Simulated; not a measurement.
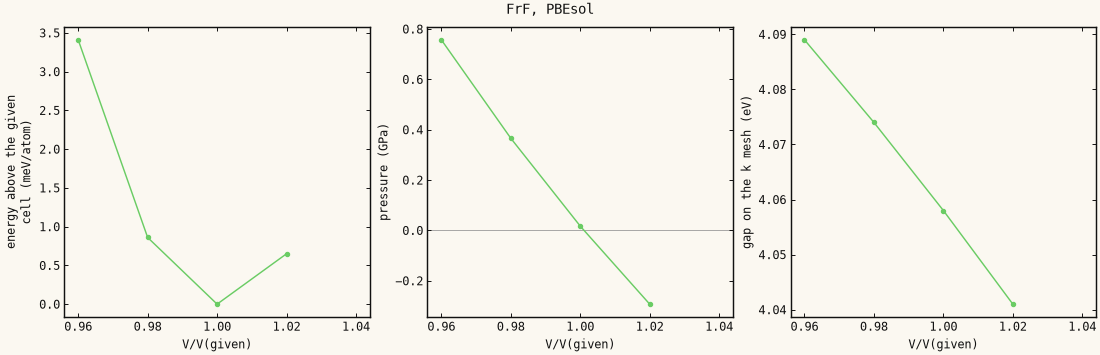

Plotted: energy above the given cell, pressure and gap on the k mesh against V/V(given) for FrF, space group F-43m (No. 216) (cell built by us, not taken from a database).

Cell as given: a = 4.700 Å, b = 4.700 Å, c = 4.700 Å, α = 60.00°, β = 60.00°, γ = 60.00°; 2 atoms.

Calculation: plane-wave density functional theory, PAW datasets, Gaussian smearing 0.05 eV: equation of state, the given cell scaled in volume with shape and atoms relaxed at each volume (as far as symmetry leaves them free); third-order Birch-Murnaghan fit. Level: PBEsol, no spin polarisation.

```json
{"setting": "PAW set", "value": "soft_2"}
{"setting": "wave cutoff", "value": "600 eV"}
{"setting": "k mesh", "value": "6×6×6"}
{"setting": "symmetry use", "value": "detected"}
```

V(given) is 36.71 Å³/atom.

The point at V/V(given) 1.04 is left out of the plot. What does the calculation give there?

```csv
V/V(given),energy above the given cell (meV/atom),pressure (GPa),gap on the k mesh (eV)
1.04,2.63,-0.568,4.023
```

Run times: 5 of the runs behind this (PBEsol single point; inputs of 2 atoms) took 1.5 to 7 s of wall time each (median 1.8 s), on 4 threads of Arm Neoverse V1. Launch command: `dft run input.yaml --threads 4 --pin off --max-ram 4096MiB --backend cpu --events-out ev --progress --plain --runs-dir out`. The hosts were shared, and the program was a development build.
